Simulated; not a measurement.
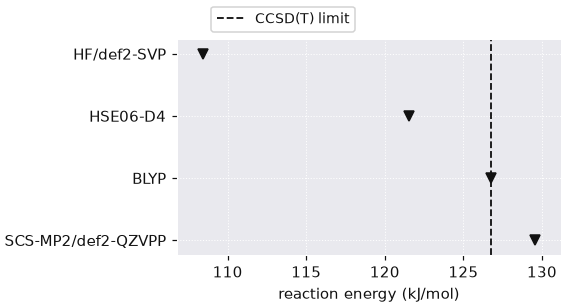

Electronic reaction energy of SiH₂S₂F₂ (F[Si](F)(S)S) + H₂ ([H][H]) → SiH₃S₂F (F[SiH](S)S) + HF (F) (SMILES in brackets) at several levels (functionals in def2-TZVPP unless a basis is named), isolated molecules at PBE0-D4 triple-zeta geometries, minima by their frequencies, no zero-point or thermal terms. The line is frozen-core CCSD(T) at the basis limit (MP2 extrapolated from triple and quadruple zeta, plus CCSD(T) less MP2 in a smaller set). No dispersion term is added to BLYP. The distance of HF/def2-SVP and SCS-MP2/def2-QZVPP to the limit includes basis error.

> What do zero-point energy and temperature add?

Zero-point change 12.3 kJ/mol; at 298.15 K and 1 bar the CCSD(T) limit plus thermal terms gives an enthalpy of reaction of 137.1 and a free energy of 129.3 kJ/mol (harmonic PBE0-D4 modes, ideal gas).

> Which level comes closest to the line (CCSD(T) limit), and which misses most?

Closest BLYP (126.8 kJ/mol), against 126.8 kJ/mol; farthest HF/def2-SVP (108.5 kJ/mol).
